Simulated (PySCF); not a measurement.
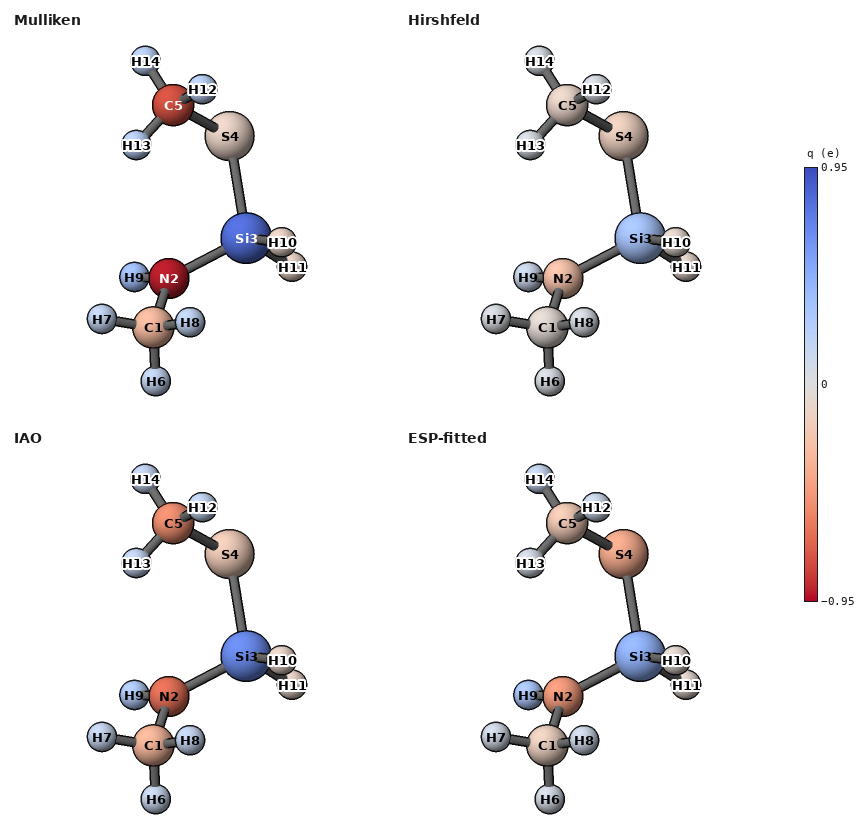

Atomic charges of one calculation by 4 schemes, on one colour scale. The computed structure is the end point of a PBE0-D3(BJ)/def2-SVP optimisation. No frequency run is at hand to confirm it as a minimum. Level of theory: PBE0/6-31G (PySCF 2.14.0).

> Which scheme gives the most polar picture (largest mean size of the charges)?

The Mulliken charges are the largest in size here, and the Hirshfeld charges the smallest.

> On which atom do the schemes disagree most?

On N2 (from −0.90 to −0.25 e); C5 (from −0.75 to −0.10 e).

List the charges (e), one line for each set of equivalent atoms.

```
atom  Mulliken  Hirshfeld    IAO  ESP-fitted
  C1     −0.30      −0.05  −0.32       −0.13
  N2     −0.90      −0.25  −0.64       −0.46
 Si3      0.78       0.32   0.65        0.43
  S4     −0.11      −0.14  −0.18       −0.37
  C5     −0.75      −0.10  −0.51       −0.19
  H6      0.17       0.03   0.13        0.06
  H7      0.17       0.04   0.14        0.08
  H8      0.17       0.04   0.15        0.09
  H9      0.34       0.12   0.26        0.30
 H10     −0.12      −0.07  −0.10       −0.05
 H11     −0.11      −0.08  −0.10       −0.07
 H12      0.21       0.04   0.16        0.12
 H13      0.22       0.04   0.16        0.06
 H14      0.22       0.05   0.18        0.14
```

Cost: the PBE0/6-31G NMR shielding run behind this (14 atoms in its input) needed 6.9 s of wall time on one thread of Arm Neoverse V1, with a peak memory of 0.47 GiB. The host was shared with other jobs, which can slow a run.
